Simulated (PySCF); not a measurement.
C$_{4}$H$_{9}$FO$_{4}$Si (SMILES CO[Si](F)(OC)OC(C)=O)

```yaml
atoms:
  - { symbol: C, position_ang: [-2.4385, -2.1633, -0.2216] }
  - { symbol: O, position_ang: [-1.1154, -1.6953, -0.1440] }
  - { symbol: Si, position_ang: [-0.5980, -0.2554, 0.3105] }
  - { symbol: F, position_ang: [-0.9172, 0.0279, 1.8682] }
  - { symbol: O, position_ang: [-1.2700, 0.8905, -0.5813] }
  - { symbol: C, position_ang: [-1.1646, 2.3018, -0.5436] }
  - { symbol: O, position_ang: [1.0205, -0.5054, 0.2689] }
  - { symbol: C, position_ang: [2.0140, 0.3695, 0.1232] }
  - { symbol: C, position_ang: [3.3580, -0.2749, 0.3021] }
  - { symbol: O, position_ang: [1.8356, 1.5321, -0.1164] }
  - { symbol: H, position_ang: [-2.3973, -3.2009, -0.5518] }
  - { symbol: H, position_ang: [-2.9203, -2.1071, 0.7553] }
  - { symbol: H, position_ang: [-3.0121, -1.5710, -0.9350] }
  - { symbol: H, position_ang: [-1.6375, 2.6859, 0.3609] }
  - { symbol: H, position_ang: [-1.6806, 2.6830, -1.4239] }
  - { symbol: H, position_ang: [-0.1167, 2.6021, -0.5589] }
  - { symbol: H, position_ang: [4.1415, 0.3976, -0.0339] }
  - { symbol: H, position_ang: [3.4976, -0.4951, 1.3589] }
  - { symbol: H, position_ang: [3.3911, -1.2127, -0.2451] }
```

Geometry: GFN2-xTB.

Computed with PBE0/pcSseg-1, SCF density, gas phase, non-relativistic in PySCF.

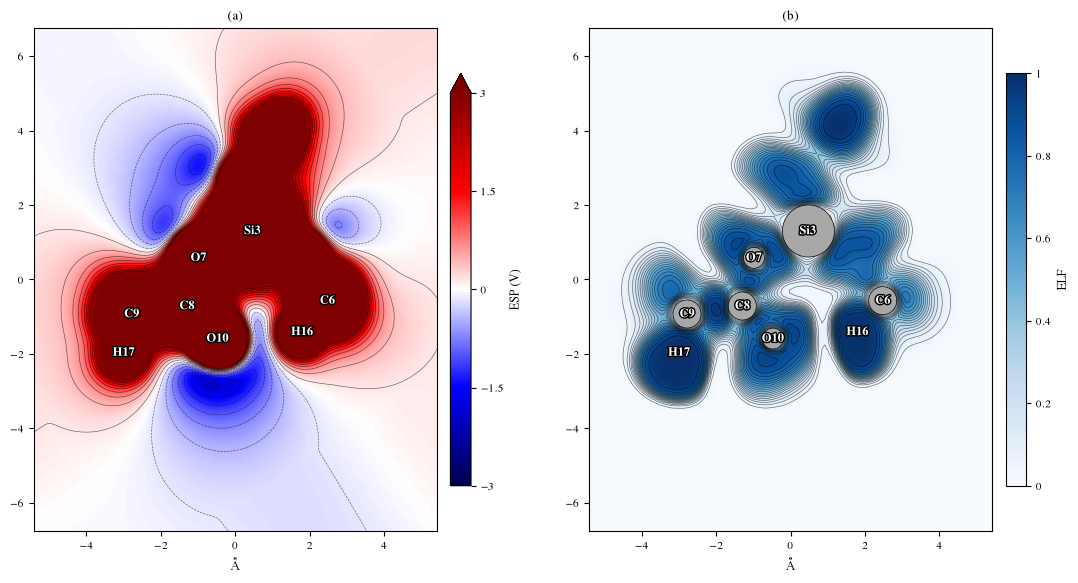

Figure 1. (a) molecular electrostatic potential; (b) ELF on the plane of atoms C9, C8 and O10. Grey discs cover the atomic cores in the ELF map.

What do the fields say about this system?

- The section cuts through Si, C, O and H sites.
- C–O (1.20 Å): the ELF peaks at about 0.85 between the atoms; a short, multiple covalent bond.
- C–C (1.50 Å): the ELF peaks at about 0.95 between the atoms (localised, covalent bonding).
- C–H (1.09 Å): the ELF climbs to about 1 towards the hydrogen, as it does in any bond to H (an ordinary covalent bond to hydrogen).
- C–O (1.33 Å): the ELF peaks at about 0.85 between the atoms, as expected for a polar covalent bond.
- Si–O (1.64 Å): the ELF peaks at about 0.90 between the atoms: a shared but strongly polarised pair.
- The ELF also peaks beside O10, O7, O5 and O2, away from the bonds: lone-pair regions.
- In this plane, outside the dense part of the molecule, the potential is most negative (−1.9 V) near O10.

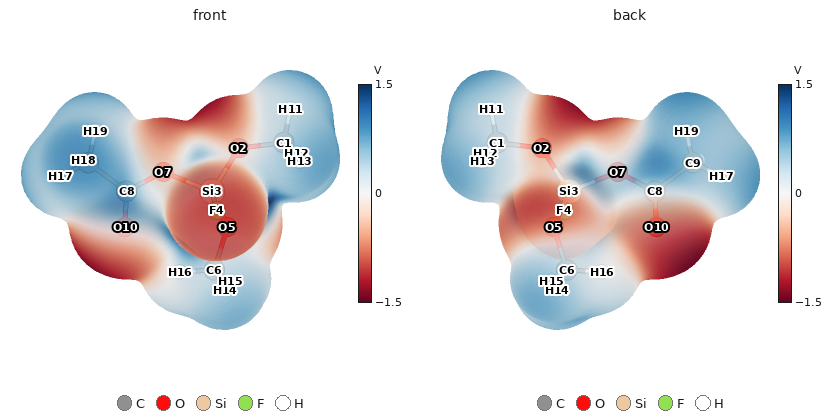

Figure 2. The molecular electrostatic potential painted on the density surface at 0.002 e/bohr³, seen from the front and from behind; the colour scale runs from red (negative) to blue (positive).

Which sites attract a positive test charge, and which a negative one?

A positive charge is drawn to the negative regions and a negative charge to the positive ones. The most negative region (about −1.5 V) lies over O10, the most positive (about +1.3 V) over Si3. O10 is a likely acceptor of a hydrogen bond.

Time and hardware: the PBE0/pcSseg-1 NMR shielding run behind this (19 atoms in its input) took 63 s of wall time on one thread of Arm Neoverse V1, with a peak memory of 1.1 GiB. The host was shared with other jobs.
